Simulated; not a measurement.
# Emission and its phonon sideband, S = 12.2

A model of a colour centre with displaced harmonic modes; the modes are chosen for illustration and stand for no material. The left panel shows two vibrations and how strongly an electronic transition excites each, the right one the spectrum that follows, at 4 K and 300 K. The transition without any vibration lies at 5.110 eV (dashed).

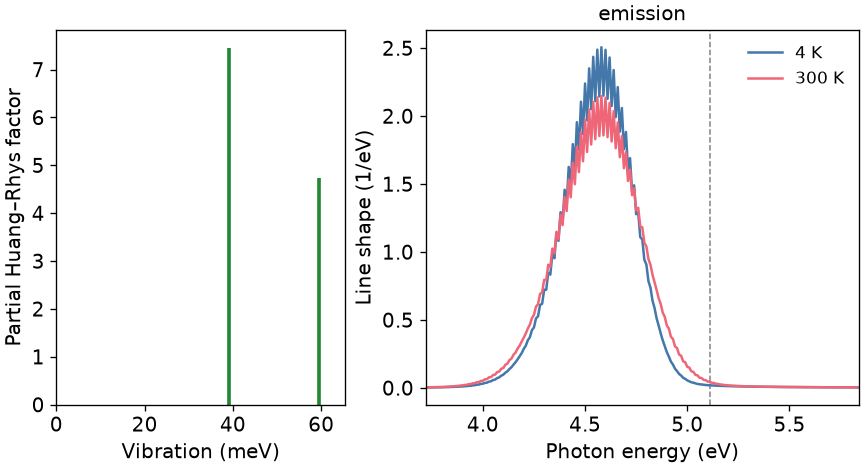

The Huang–Rhys factors add up to 12.18, the mean number of quanta that the transition leaves behind at low temperature. The mode at 39.0 meV carries the largest part of the relaxation energy, which is 0.57 eV in all. At absolute zero the zero-phonon line has a share exp(−12.18) = 5.1 × 10⁻⁶ of the line shape, before the factor of the photon energy that emission and absorption add, so the spectrum is all sideband.

Values given without a source come from calculations.

The run (sum-sidebands (post-processing)) took 1.7 s on 1 thread of Arm Neoverse N1, shared host.
